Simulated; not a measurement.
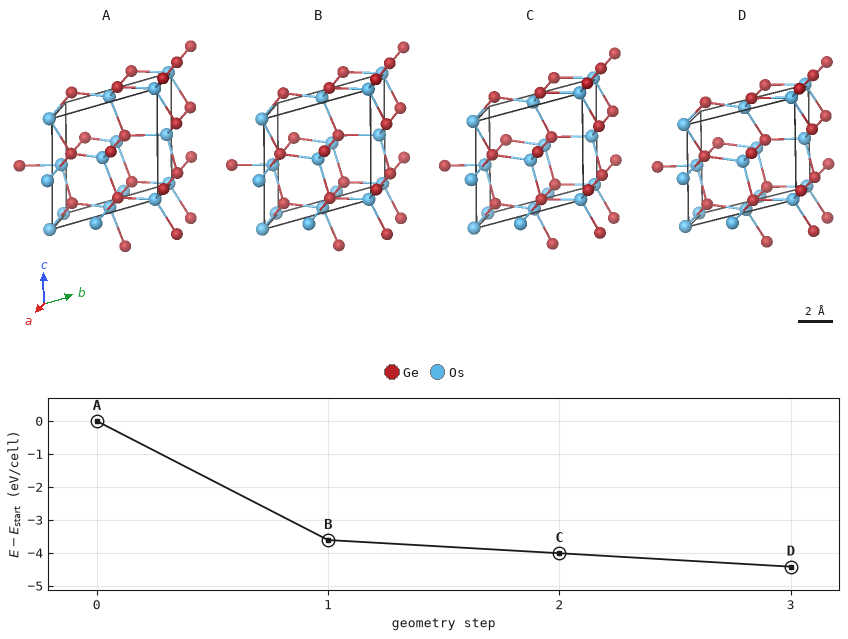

Frames of a relaxation of a crystal of GeOs (a generated structure, set up in P1) (coarse preliminary run), marked on the history of the run. Style: ball-and-stick. Shown: the cell of the calculation, reduced to other axes, slightly off an axis. Lengths and directions refer to the drawn axes.

Computed with DFT PBE, scalar-relativistic, plane waves, PAW.

The input:
```yaml
crystal:
  lattice:
    - [0.0302024471, 2.8545953788, 2.8134260856]
    - [5.5160137953, 2.8505979305, -2.7490237432]
    - [-5.4826622306, 2.7568414716, -2.7760770726]
  atoms:
    - { symbol: Ge, position: [0.5197591189, 0.1320171152, 0.8760275533] }
    - { symbol: Ge, position: [-0.0390864147, 0.6290295299, 0.8248529421] }
    - { symbol: Ge, position: [0.0085288435, 0.1154919217, 0.3766864633] }
    - { symbol: Ge, position: [0.5140362328, 0.6046476561, 0.3747046357] }
    - { symbol: Os, position: [-0.0029578384, 0.0039065439, 1.0261394287] }
    - { symbol: Os, position: [0.4592237109, 0.4997087512, -0.0155111532] }
    - { symbol: Os, position: [0.5691741458, 1.0026533311, 0.5125461422] }
    - { symbol: Os, position: [-0.0286777988, 0.5125451508, 0.524553988] }
basis:
  ecutwfc: 420
kpoints:
  mp_grid: { grid: [6, 4, 4] }
hamiltonian:
  xc: pbe
scf:
  occupations: { method: gaussian, width: 0.2 }
  lower_state_search: "off"
output:
  forces: true
  stress: true
  eigenvalues: true
relax:
  adjacent_minimum: "off"
  f_tol: 0.025
  max_steps: 60
  cell: { stress_tol: 0.25 }
```

Launched with:
```bash
dft run input.yaml --threads 1 --pin off --max-ram 2048MiB --backend cpu --events-out ev --progress --plain --runs-dir out
```

What happens along the run?

The run was cut off at its time limit before the relaxation converged, so the last structure is only a point on the way. Over 3 geometry steps the energy falls by 4.417 eV per cell of the calculation. Largest force component: 12 eV/Å at the start, 0.56 eV/Å at the end. Pressure: 7.48 GPa at the start and 0.01 GPa at the end. Ge4 moves most relative to the cell: 0.30 Å along [−2 1 0]. By element the largest moves are Ge 0.30 Å, Os 0.26 Å. The volume changes by −4.7 %, with a 4.008 → 4.011 Å (+0.1 %), b 6.735 → 6.843 Å (+1.6 %), c 6.790 → 6.335 Å (−6.7 %), α 71.2° → 73.0°, β 88.8° → 83.9°, γ 89.8° → 88.1°. Some distances before and after: Ge2–Os8 1.920 → 2.410 Å, Ge1–Os5 2.613 → 2.382 Å, Ge2–Os6 2.583 → 2.370 Å, Ge3–Os5 2.236 → 2.425 Å. Bond angles that change, for instance: Ge1–Os5–Ge2 98.9° → 83.7°, Os7–Ge4–Os8 99.4° → 84.3°, Os5–Ge2–Os6 98.2° → 84.2°. The space group stays P1 (No. 1). The run took 6.7 min on 1 thread of Arm Neoverse V1, with other jobs on the host, peak memory 0.7 GiB. From step 0 to 1: Ge and Os atoms move most (0.20 Å), volume +0.2 %, energy −3.608 eV per cell of the calculation. From step 1 to 2: Ge and Os atoms move most (0.11 Å), volume −2.3 %, energy −0.401 eV per cell of the calculation. From step 2 to 3: Ge and Os atoms move most (0.12 Å), volume −2.6 %, energy −0.408 eV per cell of the calculation.

```json
{"step": "0", "E − E(0), meV/atom": "0.00", "largest force component, eV/Å": "12.1455", "pressure, GPa": "7.48", "volume, Å³/atom": "21.685"}
{"step": "1", "E − E(0), meV/atom": "-451.05", "largest force component, eV/Å": "1.5036", "pressure, GPa": "-1.60", "volume, Å³/atom": "21.726"}
{"step": "2", "E − E(0), meV/atom": "-501.12", "largest force component, eV/Å": "0.5711", "pressure, GPa": "-0.80", "volume, Å³/atom": "21.224"}
{"step": "3", "E − E(0), meV/atom": "-552.10", "largest force component, eV/Å": "0.5563", "pressure, GPa": "0.01", "volume, Å³/atom": "20.665"}
```
